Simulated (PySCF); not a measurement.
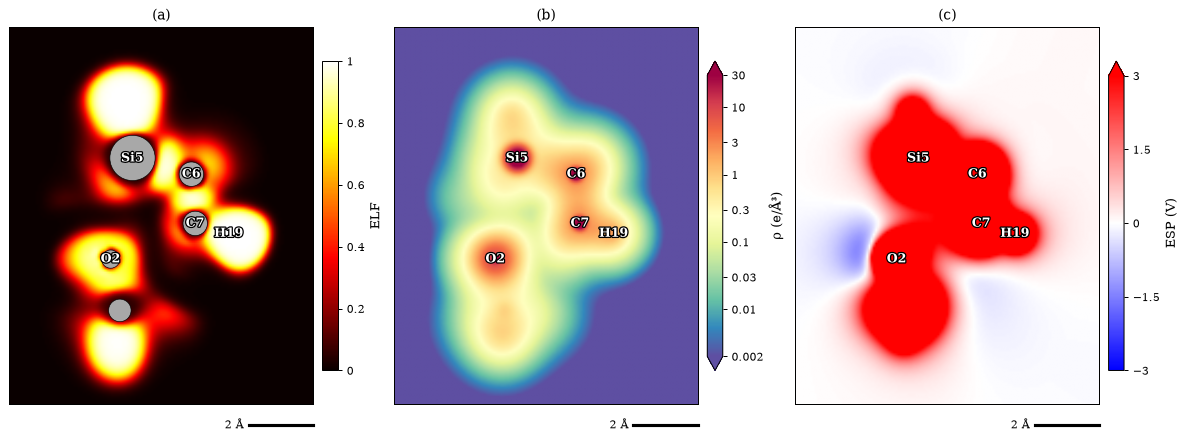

Figure. C4H12O2Si2. (a) ELF; (b) electron density; (c) electrostatic potential on the plane of atoms Si5, C6 and C7. Grey discs cover the atomic cores in the ELF map.

Geometry: PBE0-D3(BJ)/def2-SVP.

Computed with PySCF, PBE0/pcSseg-1, SCF density, gas phase, non-relativistic.

Input

```
{"job": {"kind": "nmr", "xc": "PBE0", "basis": "pcSseg-1"}, "charge": 0, "multiplicity": 1}
Si     2.718558    -0.463218     0.790263
O      1.362204     0.487171     0.515426
C      0.715718     0.514060    -0.727591
C     -0.370697     1.582862    -0.679392
Si    -1.787484     1.046433     0.446656
C     -1.990786    -0.763824    -0.048540
C     -0.619594    -1.419009    -0.188713
O      0.249808    -0.756002    -1.090206
H      2.355286    -1.887532     1.053481
H      3.380660     0.105900     1.994903
H      3.628534    -0.390784    -0.393230
H      1.447291     0.754879    -1.521638
H     -0.774826     1.710720    -1.696905
H      0.081217     2.539878    -0.378296
H     -3.023312     1.844386     0.174815
H     -1.449934     1.180944     1.895925
H     -2.599850    -1.328542     0.675683
H     -2.520981    -0.801012    -1.015758
H     -0.710610    -2.439091    -0.591030
H     -0.141890    -1.504913     0.804344
```

Run with:

```sh
OMP_NUM_THREADS=1 python probes_run.py task.json out
```

Question: Describe what can be read from this map.

Answer: The section cuts through O, Si, C and H sites. C–C (1.53 Å): ρ at the midpoint is about 1.6 e/Å³; the ELF peaks at about 0.95 between the atoms: localised, covalent bonding. C–Si (1.89 Å): ρ is about 0.94 e/Å³ halfway; the ELF peaks at about 0.95 between the atoms, as expected for a shared electron pair. C–H (1.10 Å): ρ is about 2 e/Å³ halfway; the ELF climbs to about 1 towards the hydrogen, as it does in any bond to H (a covalent bond by its length). The ELF also peaks beside O2, away from the bonds: lone-pair regions. Outside the dense part of the molecule the potential is most negative (−1.4 V) near O2.

Time and hardware: the PBE0/pcSseg-1 NMR shielding run behind this (20 atoms in its input) took 84 s of wall time on one thread of Arm Neoverse N1, with a peak memory of 0.98 GiB. The host was shared with other jobs.
